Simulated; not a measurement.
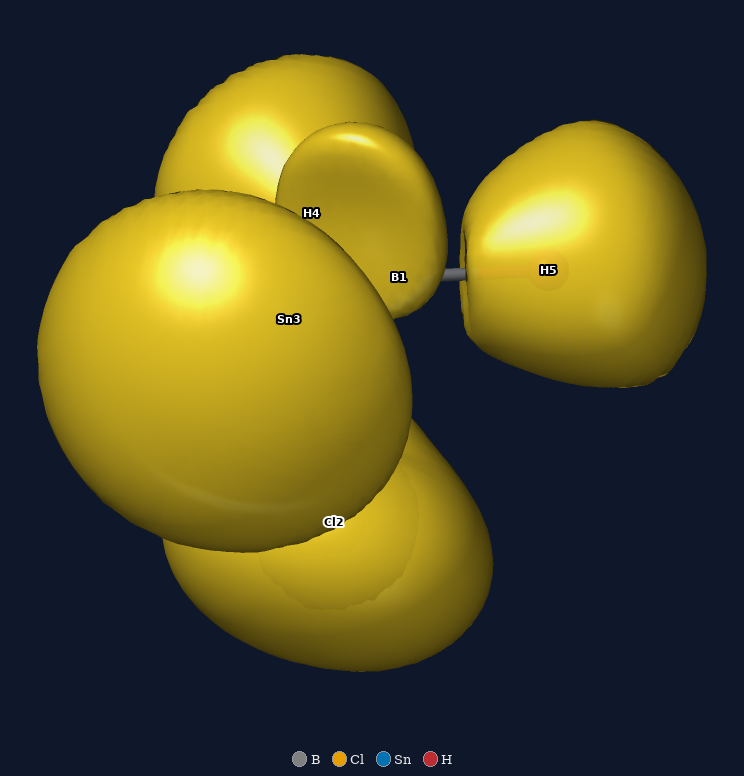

Figure 1: BClH2Sn. Isosurface of the ELF at 0.75 (yellow), seen at an oblique angle. Core shells and regions of very low density are left out.

Geometry: PBE0-D3(BJ)/def2-SVP; core potentials replace the inner electrons of Sn.

Level of theory: isolated molecule in a Gaussian basis; Kohn-Sham density functional theory, functional PBE0.

Input

```
crystal:
  periodic: [false, false, false]
  atoms:
    - {symbol: B, position_ang: [0.384359, 0.930095, -0.242057]}
    - {symbol: Cl, position_ang: [0.927095, 0.951776, 1.728743]}
    - {symbol: Sn, position_ang: [-1.150023, -0.270149, 0.891295]}
    - {symbol: H, position_ang: [1.237474, 0.325364, -0.851564]}
    - {symbol: H, position_ang: [0.096316, 2.062885, -0.556417]}
basis:
  gaussian:
    orbitals: def2-TZVPD
magnetization:
  spin_polarized: false
hamiltonian:
  xc: {name: PBE0}
output:
  forces: true
  orbitals: {seedname: orbitals}
```

Launched as:

```sh
dft run input.yaml --threads 1 --pin off --max-ram 2610MiB --events-out events.jsonl --progress --plain --runs-dir runs
```

Describe the localisation domains.

Answer. The surface consists of two regions around hydrogen nuclei, one region on Cl in which the atom's valence shell and bonds are merged, one lobe on Sn, pointing away from the bonds (lone pairs) and one region wrapped around Sn (its valence shell).

Values along some short contacts:
B–Cl (2.04 Å): the ELF peaks at about 0.85 between the atoms, as expected for a shared but strongly polarised pair. Sn–B (2.25 Å): the ELF peaks at about 0.85 in the valence shell of B, 0.8 Å from its nucleus, and drops to about 0.20 between the two atoms.

Cost: the run behind this (5 atoms in its input) took 13 s of wall time on one thread of Intel Xeon at 2.5 GHz (Skylake/Cascade Lake). The host was shared, so the time is rough. The program was a development build.
